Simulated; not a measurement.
# NaHgH3: one candidate of a structure search, part 2 of 4

Where does this trial cell of NaHgH3 go when cell and atoms are let free?

DFT PBE, scalar-relativistic, plane waves, PAW. Earlier steps stand in the parts before.

### 3 Coarse relaxation

input.yaml reads:

```yaml
crystal:
  lattice:
    - [6.52604455, 0.0, 0.0]
    - [-3.26302228, 5.65172037, 0.0]
    - [0.0, 0.0, 5.48187742]
  atoms:
    - { symbol: Na, position: [0.33333333, 0.66666667, 0.75] }
    - { symbol: Na, position: [0.66666667, 0.33333333, 0.25] }
    - { symbol: Hg, position: [0.0, 0.0, 0.0] }
    - { symbol: Hg, position: [0.0, 0.0, 0.5] }
    - { symbol: H, position: [0.83333333, 0.66666667, 0.75] }
    - { symbol: H, position: [0.33333333, 0.16666667, 0.75] }
    - { symbol: H, position: [0.83333333, 0.16666667, 0.75] }
    - { symbol: H, position: [0.16666667, 0.33333333, 0.25] }
    - { symbol: H, position: [0.66666667, 0.83333333, 0.25] }
    - { symbol: H, position: [0.16666667, 0.83333333, 0.25] }
basis:
  ecutwfc: 420
kpoints:
  mp_grid: { grid: [3, 3, 4] }
hamiltonian:
  xc: pbe
scf:
  occupations: { method: gaussian, width: 0.1 }
  lower_state_search: "off"
output:
  forces: true
  stress: true
  eigenvalues: true
relax:
  adjacent_minimum: "off"
  f_tol: 0.04
  max_steps: 70
  cell: { stress_tol: 0.4 }
```

The run is started by

```
dft run input.yaml --threads 1 --pin off --max-ram 2048MiB --backend cpu --events-out ev --progress --plain --runs-dir out
```

The log of the run:

```text
Warning: RAYON_NUM_THREADS=1 ignored (pool sized by the plan → 1); use --threads N
Engine: dft, aarch64-unknown-linux-gnu
Pseudopotentials: kind: paw
Pseudopotential: Na, paw, valence charge 9, recommended cutoff 420 eV (normal), Na.paw
Pseudopotential: Hg, paw, valence charge 20, recommended cutoff 420 eV (normal), Hg.paw
Pseudopotential: H, paw, valence charge 1, recommended cutoff 420 eV (normal), H.paw
Functional definition: PBE
  parameter kappa = 0.804
  parameter beta = 0.06672455060314922
  exchange = pbe_x(kappa = kappa, mu = beta*pi^2/3)
  correlation = pbe_c(beta = beta)
Crystal: 10 atoms, lattice volume = 202.190 Å³
Basis set: ecut = 420 eV, 3955 PW (Γ), exchange–correlation on 90×90×80 points (8 copies of the dense FFT grid, shifted against one another)
Bands: 42, of which v1, the nominal top of the filled ones, is band 32 counted from 1 (31 counted from 0)
Symmetry: 24 space group operations
Space group: P63/mmc (ITA 194), of the structure as read, at distance tolerance 5.9e-5 Å
k-points: 9 of 36
Non-local potential: Na, projectors of the file, l = 0: 3, l = 1: 2, l = 2: 1
Non-local potential: Hg, projectors of the file, l = 0: 3, l = 1: 2, l = 2: 2, l = 3: 1
Non-local potential: H, projectors of the file, l = 0: 2, l = 1: 1
PAW form: soft (Blöchl's): semilocal exchange-correlation on the pseudo side does not see the compensation charge
PAW one-centre angular grid: Na, 110 points (default); XC on 64 Gauss nodes
PAW one-centre angular grid: Hg, 590 points (default); XC on 64 Gauss nodes
PAW one-centre angular grid: H, 110 points (default); XC on 64 Gauss nodes
Initial density: superposition of atomic densities (neutral atoms: chi_scale 0, normalization atom), corrected by the library's trained network
Initial wavefunctions: pseudopotential atomic-orbital guess
Functional: x = pbe(κ = 0.804, μ = 0.2195149727645171), c = pbe(β = 0.06672455060314922)
SCF iter   1: F=—  HF=-30689.231563 eV  |F-HF|=—  |Δ(HF+E_count)|=         —  Δρ=5.21e-3  dr2=9.05e-2  ethr=1.77e-3  ⟨swp⟩=7.6  Hψ=1606  notcnv=0  defer=3
preconditioner: auto → Resta (q_TF=auto, 2.252 Å⁻¹)  ε∞=3.5  [insulator: Δε(μ)=0.204 eV  Ē_g=9.293 eV  σ=0.100 eV  W_gap=0.62  n_scr=44 (ndim 8)  ℏωp=14.8 eV  f_vac=0.221  D(μ)=1.18/eV (n_scr^D=0)  ε∞_Penn≈3.5]
SCF iter   2: F=—  HF=-30689.214077 eV  |F-HF|=—  |Δ(HF+E_count)|=   1.75e-2  Δρ=1.75e-3  dr2=7.41e-3  ethr=1.41e-4  ⟨swp⟩=1.8  Hψ=471  notcnv=0  defer=4
SCF iter   3: F=—  HF=-30689.213351 eV  |F-HF|=—  |Δ(HF+E_count)|=   7.25e-4  Δρ=4.73e-4  dr2=3.48e-4  ethr=1.16e-5  ⟨swp⟩=2.0  Hψ=459  notcnv=0  defer=4
SCF iter   4: F=—  HF=-30689.213510 eV  |F-HF|=—  |Δ(HF+E_count)|=   1.59e-4  Δρ=1.08e-4  dr2=3.06e-5  ethr=5.43e-7  ⟨swp⟩=2.0  Hψ=463  notcnv=0  defer=4
SCF iter   5: F=—  HF=-30689.213407 eV  |F-HF|=—  |Δ(HF+E_count)|=   1.03e-4  Δρ=2.08e-5  dr2=1.93e-6  ethr=4.79e-8  ⟨swp⟩=2.0  Hψ=413  notcnv=0  defer=4
SCF iter   6: F=—  HF=-30689.213407 eV  |F-HF|=—  |Δ(HF+E_count)|=   7.68e-7  Δρ=7.26e-6  dr2=1.27e-7  ethr=3.02e-9  ⟨swp⟩=2.0  Hψ=422  notcnv=0  defer=4
SCF iter   7: F=-30689.213408 eV  HF=-30689.213408 eV  |F-HF|=6.80e-9  |Δ(HF+E_count)|=   1.14e-7  Δρ=2.41e-6  dr2=1.22e-8  ethr=1.56e-10  ⟨swp⟩=9.7  Hψ=1658  notcnv=0
SCF 1 converged in 7 iterations: F = -30689.213408 eV  dr2 = 1.22e-8
relax step   1: F+E_penalty+E_count = -30689.21340760 eV  Δ(F+E_penalty+E_count) = +0.000e0 eV  max|allowed force component| = 5.160e-1 eV/Å  Δτ_max = 0.0000 Å  P = -5.018 GPa  Ω = 202.190 Å³  (7 SCF iters, dr2 threshold 1.00e-7 eV, accepted)
Crystal: 10 atoms, lattice volume = 175.756 Å³
Basis set: ecut = 420 eV, 3491 PW (Γ), exchange–correlation on 90×90×80 points (8 copies of the dense FFT grid, shifted against one another)
Initial density: handed on by an earlier stage of this run
Initial wavefunctions: those handed on with the density
iter 1 solved again at ethr=4.20e-4 eV; its pass at ethr=3.10e-3 eV (dr2=2.69e-1 eV) is discarded
SCF iter   1: F=—  HF=-30690.026004 eV  |F-HF|=—  |Δ(HF+E_count)|=         —  Δρ=1.05e-2  dr2=2.73e-1  ethr=4.20e-4  ⟨swp⟩=1.2  Hψ=1967  notcnv=0
preconditioner: auto → LDOS  [insulator: Δε(μ)=0.198 eV  Ē_g=9.918 eV  σ=0.100 eV  W_gap=0.81  n_scr=26 (ndim 8)  ℏωp=15.8 eV  f_vac=0.187  D(μ)=1.37/eV (n_scr^D=6)  ε∞_Penn≈3.6  β→1.0]
SCF iter   2: F=—  HF=-30689.947024 eV  |F-HF|=—  |Δ(HF+E_count)|=   7.90e-2  Δρ=3.99e-3  dr2=1.78e-2  ethr=4.20e-4  ⟨swp⟩=2.2  Hψ=622  notcnv=0
SCF iter   3: F=—  HF=-30689.942630 eV  |F-HF|=—  |Δ(HF+E_count)|=   4.39e-3  Δρ=1.46e-3  dr2=2.22e-3  ethr=2.77e-5  ⟨swp⟩=2.0  Hψ=722  notcnv=0  defer=2
SCF iter   4: F=—  HF=-30689.941611 eV  |F-HF|=—  |Δ(HF+E_count)|=   1.02e-3  Δρ=2.90e-4  dr2=1.06e-4  ethr=3.48e-6  ⟨swp⟩=2.0  Hψ=513  notcnv=0  defer=2
SCF iter   5: F=—  HF=-30689.941484 eV  |F-HF|=—  |Δ(HF+E_count)|=   1.27e-4  Δρ=9.12e-5  dr2=9.00e-6  ethr=1.65e-7  ⟨swp⟩=2.0  Hψ=550  notcnv=0  defer=2
SCF iter   6: F=-30689.941485 eV  HF=-30689.941485 eV  |F-HF|=1.24e-7  |Δ(HF+E_count)|=   1.17e-6  Δρ=1.79e-5  dr2=3.48e-7  ethr=1.56e-9  ⟨swp⟩=8.6  Hψ=1675  notcnv=0
SCF 2 converged in 6 iterations: F = -30689.941485 eV  dr2 = 3.48e-7
relax step   2: F+E_penalty+E_count = -30689.94148483 eV  Δ(F+E_penalty+E_count) = -7.281e-1 eV  max|allowed force component| = 1.477e-1 eV/Å  Δτ_max = 0.1243 Å  P = -0.841 GPa  Ω = 175.756 Å³  energy of the carried Pulay correction = +1.136e-2 eV  (6 SCF iters, dr2 threshold 1.00e-6 eV, accepted)
Crystal: 10 atoms, lattice volume = 159.795 Å³
Basis set: ecut = 420 eV, 3149 PW (Γ), exchange–correlation on 90×90×80 points (8 copies of the dense FFT grid, shifted against one another)
iter 1 solved again at ethr=1.36e-4 eV; its pass at ethr=3.10e-3 eV (dr2=8.71e-2 eV) is discarded
SCF iter   1: F=—  HF=-30690.298524 eV  |F-HF|=—  |Δ(HF+E_count)|=         —  Δρ=5.12e-3  dr2=8.75e-2  ethr=1.36e-4  ⟨swp⟩=1.3  Hψ=1805  notcnv=0
preconditioner: auto → LDOS  [metal: Δε(μ)=0.051 eV  Ē_g=10.197 eV  σ=0.100 eV  W_gap=0.28  n_scr=26 (ndim 8)  ℏωp=16.6 eV  f_vac=0.133  D(μ)=3.54/eV (n_scr^D=20)  β→1.0]
SCF iter   2: F=—  HF=-30690.276830 eV  |F-HF|=—  |Δ(HF+E_count)|=   2.17e-2  Δρ=2.08e-3  dr2=6.20e-3  ethr=1.36e-4  ⟨swp⟩=2.7  Hψ=631  notcnv=0
SCF iter   3: F=—  HF=-30690.276055 eV  |F-HF|=—  |Δ(HF+E_count)|=   7.75e-4  Δρ=1.30e-3  dr2=2.24e-3  ethr=9.69e-6  ⟨swp⟩=2.0  Hψ=621  notcnv=0
SCF iter   4: F=—  HF=-30690.275170 eV  |F-HF|=—  |Δ(HF+E_count)|=   8.85e-4  Δρ=2.80e-4  dr2=1.41e-4  ethr=3.49e-6  ⟨swp⟩=2.2  Hψ=586  notcnv=0
SCF iter   5: F=—  HF=-30690.275042 eV  |F-HF|=—  |Δ(HF+E_count)|=   1.28e-4  Δρ=4.98e-5  dr2=3.45e-6  ethr=2.21e-7  ⟨swp⟩=2.1  Hψ=584  notcnv=0
SCF iter   6: F=-30690.275042 eV  HF=-30690.275042 eV  |F-HF|=7.27e-8  |Δ(HF+E_count)|=   1.83e-7  Δρ=8.45e-6  dr2=7.62e-8  ethr=1.56e-9  ⟨swp⟩=6.4  Hψ=1524  notcnv=0
SCF 3 converged in 6 iterations: F = -30690.275042 eV  dr2 = 7.62e-8
relax step   3: F+E_penalty+E_count = -30690.27504241 eV  Δ(F+E_penalty+E_count) = -3.336e-1 eV  max|allowed force component| = 9.437e-4 eV/Å  Δτ_max = 0.0782 Å  P = -0.095 GPa  Ω = 159.795 Å³  energy of the carried Pulay correction = +1.903e-2 eV  (6 SCF iters, dr2 threshold 1.00e-6 eV, accepted)
[... 10 lines left out ...]
relax step   4: F+E_penalty+E_count = -30690.71157876 eV  Δ(F+E_penalty+E_count) = -4.365e-1 eV  max|allowed force component| = 2.519e-2 eV/Å  Δτ_max = 0.0113 Å  P = -0.303 GPa  Ω = 150.217 Å³  energy of the carried Pulay correction = +2.396e-2 eV  (5 SCF iters, dr2 threshold 1.00e-6 eV, accepted)
[... 12 lines left out ...]
relax step   5: F+E_penalty+E_count = -30690.80765768 eV  Δ(F+E_penalty+E_count) = -9.608e-2 eV  max|allowed force component| = 1.257e-1 eV/Å  Δτ_max = 0.0492 Å  P = +1.061 GPa  Ω = 136.481 Å³  energy of the carried Pulay correction = +3.153e-2 eV  (7 SCF iters, dr2 threshold 1.00e-6 eV, accepted)
[... 12 lines left out ...]
relax step   6: F+E_penalty+E_count = -30690.74365600 eV  Δ(F+E_penalty+E_count) = +6.400e-2 eV  max|allowed force component| = 4.247e-2 eV/Å  Δτ_max = 0.0586 Å  P = -1.301 GPa  Ω = 146.797 Å³  energy of the carried Pulay correction = +2.579e-2 eV  (7 SCF iters, dr2 threshold 1.00e-6 eV, rejected (line search))
[... 13 lines left out ...]
relax step   7: F+E_penalty+E_count = -30690.80179073 eV  Δ(F+E_penalty+E_count) = +5.867e-3 eV  max|allowed force component| = 1.428e-1 eV/Å  Δτ_max = 0.0939 Å  P = -0.524 GPa  Ω = 135.664 Å³  energy of the carried Pulay correction = +3.200e-2 eV  (8 SCF iters, rejected (line search))
[... 12 lines left out ...]
relax step   8: F+E_penalty+E_count = -30690.82297048 eV  Δ(F+E_penalty+E_count) = -1.531e-2 eV  max|allowed force component| = 6.186e-3 eV/Å  Δτ_max = 0.0267 Å  P = -0.048 GPa  Ω = 138.104 Å³  energy of the carried Pulay correction = +3.060e-2 eV  (7 SCF iters, accepted)
Basis set: ecut = 420 eV, 2677 PW (Γ), exchange–correlation on 72×72×80 points (8 copies of the dense FFT grid, shifted against one another)
Initial wavefunctions: pseudopotential atomic-orbital guess (no wavefunctions were taken with the density)
iter 1 solved again at ethr=2.23e-7 eV; its pass at ethr=3.10e-3 eV (dr2=1.43e-4 eV) is discarded
SCF iter   1: F=—  HF=-30690.810145 eV  |F-HF|=—  |Δ(HF+E_count)|=         —  Δρ=5.13e-4  dr2=4.00e-5  ethr=2.23e-7  ⟨swp⟩=3.0  Hψ=2367  notcnv=0
preconditioner: auto → LDOS  [insulator: Δε(μ)=0.371 eV  Ē_g=10.707 eV  σ=0.100 eV  W_gap=0.67  n_scr=28 (ndim 8)  ℏωp=17.9 eV  f_vac=0.077  D(μ)=3.26/eV (n_scr^D=20)  ε∞_Penn≈3.8  β→1.0]
SCF iter   2: F=—  HF=-30690.811548 eV  |F-HF|=—  |Δ(HF+E_count)|=   1.40e-3  Δρ=7.51e-5  dr2=4.38e-6  ethr=6.25e-8  ⟨swp⟩=2.0  Hψ=667  notcnv=0
SCF iter   3: F=—  HF=-30690.811551 eV  |F-HF|=—  |Δ(HF+E_count)|=   3.68e-6  Δρ=2.50e-5  dr2=5.17e-7  ethr=6.85e-9  ⟨swp⟩=2.0  Hψ=667  notcnv=0
SCF iter   4: F=—  HF=-30690.811551 eV  |F-HF|=—  |Δ(HF+E_count)|=   7.99e-8  Δρ=6.27e-6  dr2=4.16e-8  ethr=8.09e-10  ⟨swp⟩=2.0  Hψ=582  notcnv=0
SCF iter   5: F=—  HF=-30690.811551 eV  |F-HF|=—  |Δ(HF+E_count)|=   7.87e-9  Δρ=3.22e-6  dr2=8.88e-9  ethr=1.00e-11  ⟨swp⟩=4.7  Hψ=1243  notcnv=0
SCF iter   6: F=-30690.811551 eV  HF=-30690.811551 eV  |F-HF|=7.06e-10  |Δ(HF+E_count)|=   2.32e-9  Δρ=9.45e-7  dr2=1.25e-9  ethr=1.00e-11  ⟨swp⟩=4.0  Hψ=1041  notcnv=0
SCF 9 converged in 6 iterations: F = -30690.811551 eV  dr2 = 1.25e-9
relax step   9: F+E_penalty+E_count = -30690.81155122 eV  Δ(F+E_penalty+E_count) = +1.142e-2 eV  max|allowed force component| = 7.387e-3 eV/Å  Δτ_max = 0.0000 Å  P = -0.095 GPa  Ω = 138.104 Å³  stress off target by 1.54e-1 GPa  SCF on the basis re-selected at this cell (its energy is not comparable with the rows above)  (6 SCF iters)
basis re-selected at this cell: Δ(F+E_penalty+E_count) = +1.142e-2 eV, ΔP = -0.047 GPa vs the last step (what re-selecting the basis moved, of the pressure what is left beyond the Pulay correction that the steps carried, after the strain that the cell walked since its last selection, with what the two solves' SCF thresholds leave and, on support functions, any second-order correction that the steps lacked; it is no measure of the basis error at this ecutwfc). The dense FFT grid was sized anew with the basis: this SCF ran on 36×36×40 points, the steps before it on 45×45×40, so part of this shift can come from that change (see relax.cell in the input reference). This SCF's stress stands 1.54e-1 GPa from its target on what of the cell is left free (relax.cell.stress_tol is 4.00e-1 GPa) and its largest allowed force component is 7.39e-3 eV/Å (relax.f_tol is 4.00e-2 eV/Å): within both
SCF converged after 6 iterations
Free energy (F): -30690.811551 eV
Harris-Foulkes:  -30690.811551 eV  (|F-HF|=7.06e-10)
Internal energy: -30690.795255 eV  (E = F + TS)
E sigma→0 (E₀):  -30690.803403 eV
Entropy (-TS):   -0.016296 eV (-1.630 meV/atom)
Fermi energy:    5.961991 eV
--- Per-component energies (eV) ---
  E_band       = -1543.618490
  E_kinetic    = 1521.509766
  E_local      = -10114.810287  (includes V_loc(G=0)·N_el)
  E_nonlocal   = 381.342335
  E_hartree    = 4160.218693
  E_xc         = -570.002533
  E_vxc        = -691.145313  (∫ρ·V_xc dr)
  E_paw        = -20415.463330  (= ΣΔE_a)
  E_vpaw       = -960.945476  (= ΣTr[D̂ρ^β])
  E_aug_tail   = -0.004030  (compensation charges beyond the density's cutoff)
  E_ewald      = -5653.585870
  E_smearing   = -0.016296  (= −TS)
  E_closure    = -0.000000  (closes the sum)
  Σ components = -30690.811551   (vs F -30690.811551, Δ=0.00e0)
--- Forces (eV/Å), atoms counted from 1 ---
  atom   1  Na     0.00000000     0.00000000     0.00000000
  atom   2  Na    -0.00000000    -0.00000000     0.00000000
  atom   3  Hg    -0.00000000    -0.00000000     0.00000000
  atom   4  Hg    -0.00000000    -0.00000000     0.00000000
  atom   5  H      0.00000000    -0.00738746     0.00000000
  atom   6  H      0.00639773     0.00369373     0.00000000
  atom   7  H     -0.00639773     0.00369373     0.00000000
  atom   8  H     -0.00000000     0.00738746     0.00000000
  atom   9  H     -0.00639773    -0.00369373     0.00000000
  atom  10  H      0.00639773    -0.00369373     0.00000000
  max |Σ_I F_I| component: 4.34e-18 eV/Å
--- Stress (GPa, compression-positive) ---
       -0.066252      -0.000000       0.000000
       -0.000000      -0.066252       0.000000
        0.000000       0.000000      -0.153963
  P = ⅓ Tr σ = -0.0955 GPa (-0.955 kbar)
--- Band table (eV; the first three rows and the last of 9) ---
  k-point 0: bands = ["-109.3384", "-109.3358", "-57.8678", "-57.7853", "-57.7753", "-57.7753", "-57.7684", "-57.7684", "-46.6798", "-46.6795", "-18.6107", "-18.6038", "-18.5876", "-18.5876", "-18.5843", "-18.5843", "-3.6734", "-2.5242", "-2.5242", "-1.6260", "-1.3930", "-1.3930", "-1.0955", "-1.0955", "-0.6911", "-0.6911", "-0.5344", "0.8792", "2.8515", "2.8515", "4.4326", "6.4948", "6.4948", "7.5629", "9.6857", "10.9973", "10.9973", "11.3212", "11.3212", "11.3793", "11.3793", "12.5623"]
  k-point 1: bands = ["-109.3380", "-109.3361", "-57.8558", "-57.7974", "-57.7743", "-57.7743", "-57.7694", "-57.7694", "-46.6797", "-46.6795", "-18.6098", "-18.6049", "-18.5871", "-18.5871", "-18.5848", "-18.5848", "-3.2557", "-2.3370", "-2.3370", "-1.4778", "-1.3435", "-1.3435", "-1.2220", "-1.2220", "-1.0046", "-1.0046", "-0.7784", "-0.2550", "3.4317", "3.4317", "5.7383", "5.9299", "5.9299", "7.6422", "9.7293", "10.2599", "10.2599", "10.8970", "10.8970", "11.2946", "11.4892", "13.0945"]
  k-point 2: bands = ["-109.3371", "-109.3371", "-57.8267", "-57.8267", "-57.7718", "-57.7718", "-57.7718", "-57.7718", "-46.6796", "-46.6796", "-18.6074", "-18.6074", "-18.5860", "-18.5860", "-18.5860", "-18.5860", "-2.0787", "-2.0787", "-1.8216", "-1.8216", "-1.8216", "-1.8216", "-1.2169", "-1.2169", "-1.2169", "-1.2169", "-1.0840", "-1.0840", "4.6733", "4.6733", "4.6733", "4.6733", "7.3983", "7.3983", "9.8459", "9.8459", "10.3289", "10.3289", "10.3289", "10.3289", "12.3177", "12.3177"]
  k-point 8: bands = ["-109.3371", "-109.3371", "-57.8267", "-57.8267", "-57.7718", "-57.7718", "-57.7718", "-57.7718", "-46.6796", "-46.6796", "-18.6077", "-18.6077", "-18.5868", "-18.5868", "-18.5862", "-18.5862", "-1.9470", "-1.9470", "-1.8938", "-1.8938", "-1.8390", "-1.8390", "-1.2100", "-1.2100", "-1.1961", "-1.1961", "-0.5418", "-0.5418", "2.8741", "2.8741", "3.9209", "3.9209", "9.0635", "9.0635", "9.1864", "9.1864", "11.2589", "11.2589", "12.5189", "12.5189", "13.1085", "13.1085"]
--- Relaxed structure (8 steps of the walk, 6 accepted, 1 SCFs on fresh bases) ---
  F+E_penalty+E_count = -30690.81155122 eV   max|allowed force component| = 7.387e-3 eV/Å   (the final SCF, on the basis selected at the relaxed cell)
  cell:  # Å, volume = 138.1038 Å³
    - [5.262065252326677, 2.3276387586674847e-9, 0.0]
    - [-2.631032628179133, 4.557082183722455, 0.0]
    - [0.0, 0.0, 5.759203259231317]
  atoms:
    - { symbol: Na, position: [0.3333333333333333, 0.6666666666666667, 0.7500000000000001] }
    - { symbol: Na, position: [0.6666666666666667, 0.33333333333333337, 0.25000000000000006] }
    - { symbol: Hg, position: [-1.030206146545772e-19, 6.445682134655396e-19, 0.0] }
    - { symbol: Hg, position: [-1.030206146545773e-19, 6.445682134655391e-19, 0.5000000000000001] }
    - { symbol: H, position: [0.8296878951281437, 0.659375790256287, 0.7500000000000001] }
    - { symbol: H, position: [0.34062420974371305, 0.17031210487185652, 0.7500000000000001] }
    - { symbol: H, position: [0.8296878951281438, 0.17031210487185655, 0.7500000000000001] }
    - { symbol: H, position: [0.17031210487185655, 0.3406242097437131, 0.25000000000000006] }
    - { symbol: H, position: [0.6593757902562869, 0.8296878951281433, 0.25000000000000006] }
    - { symbol: H, position: [0.17031210487185658, 0.8296878951281438, 0.25000000000000006] }
```

Wall time 41 s (1 thread of Arm Neoverse V1, shared host); peak memory 0.44 GiB.

Step by step:

| step | energy from step 1 (eV/cell) | largest force component (eV/Å) | pressure (GPa) | volume (Å³) |
| --- | --- | --- | --- | --- |
| 1 | 0.0000 | 0.5160 | -5.02 | 202.19 |
| 2 | -0.7281 | 0.1477 | -0.84 | 175.76 |
| 3 | -1.0616 | 0.0009 | -0.09 | 159.79 |
| 4 | -1.4982 | 0.0252 | -0.30 | 150.22 |
| 5 | -1.5943 | 0.1257 | 1.06 | 136.48 |
| 6 | -1.5302 | 0.0425 | -1.30 | 146.80 |
| 7 | -1.5884 | 0.1428 | -0.52 | 135.66 |
| 8 | -1.6096 | 0.0062 | -0.05 | 138.10 |
| 9 | -1.5981 | 0.0074 | -0.10 | 138.10 |

Step 1 is the start. Step 9 repeats the geometry before it on a plane-wave basis chosen anew for that cell, so its energy need not be comparable with the rows above. Steps 6, 7 were tried and not accepted.

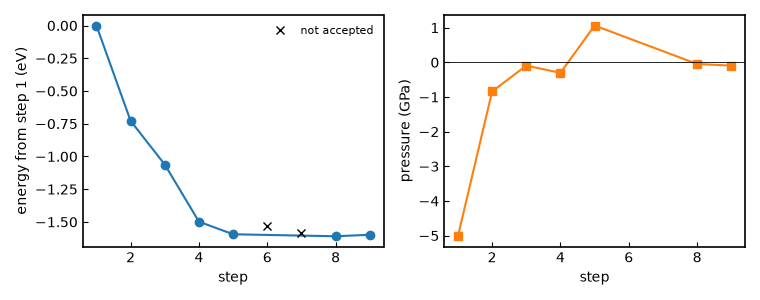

Energy and pressure along the relaxation.

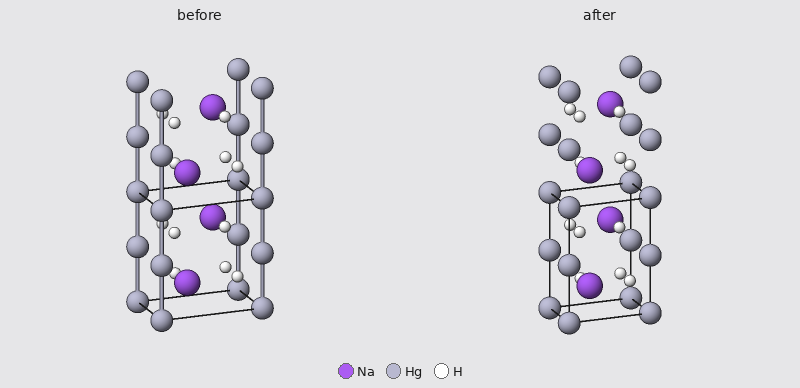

Before and after, at one scale.

|  | before | after | change |
| --- | --- | --- | --- |
| a (Å) | 6.526 | 5.262 | -19.4 % |
| b (Å) | 6.526 | 5.262 | -19.4 % |
| c (Å) | 5.482 | 5.759 | +5.1 % |
| volume (Å³/atom) | 20.22 | 13.81 | -31.7 % |
| shortest distance (Å) | 2.330 | 2.117 | -9.1 % |
| space group (0.01 Å) | P6_3/mmc | P6_3/mmc | same |

Forces and stress were held to the start's 24 operations: a distortion of lower symmetry was not tested.

(Part 2 of 4 ends here.)
